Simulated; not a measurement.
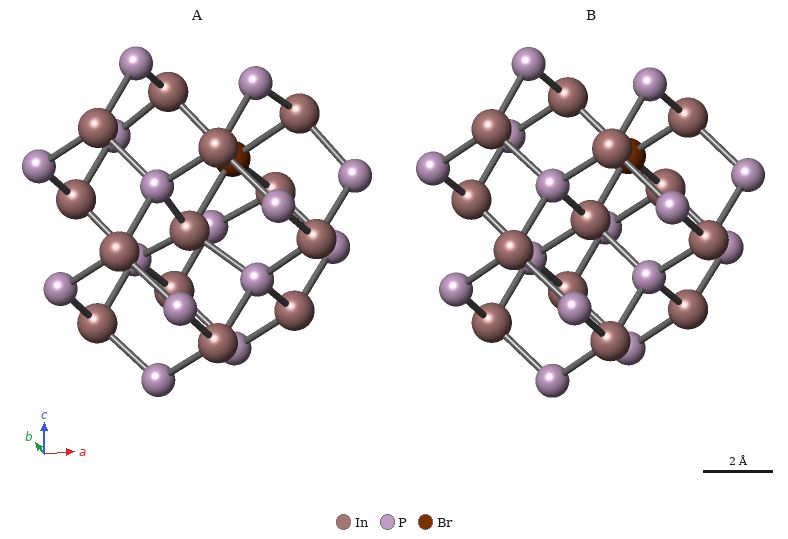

Two geometries of a defect cell of composition In₃₂P₃₁Br, drawn at one scale. One is the start of a relaxation, the other its converged end. Style: ball-and-stick. Shown: the atoms within 5.0 Å of the atom that moves most (axes of the cell of the calculation (origin shifted)), slightly off an axis.

These are results of DFT, PBEsol, PAW, plane waves, not measurements. Settings: plane-wave cutoff 420 eV; k-point mesh 1 × 1 × 1; mesh shifted by (0.25, 0.25, 0.25); no spin polarisation; atoms relaxed in a fixed cell; force threshold 0.03 eV/Å; at most 80 steps.

Q: Which of the two is the end point?

A: Structure A is the relaxed one. An In atom moves most: 0.44 Å along [−1 −1 −1]. Largest moves by element: In 0.44 Å, Br 0.11 Å, P 0.10 Å. The cell stays as it was. Among the contacts that change: Br–In 2.530 → 2.868 Å, Br–In 2.512 → 2.835 Å, Br–In 2.550 → 2.836 Å, In–P 2.611 → 2.498 Å. Among the angles between lasting bonds that change: In–P–In 110.6° → 99.3°, In–P–In 109.4° → 99.3°, P–In–Br 110.3° → 100.2°. The energy falls by 1.602 eV per cell of the calculation in 5 geometry steps. Largest force component: 1.8 eV/Å at the start, 0.012 eV/Å at the end.

Cost: the PBEsol relaxation behind this (64 atoms in its input) took 4.7 s of wall time on one NVIDIA GB200 GPU, with 8 threads of Arm Neoverse V2. The command was `dft run in.yaml --threads 8 --pin off --max-ram 118750MiB --runs-dir r --events-out ev --progress --plain --backend cuda --devices 0, --max-vram 170GiB`. The host was shared, so the time is rough. The program was a development build.
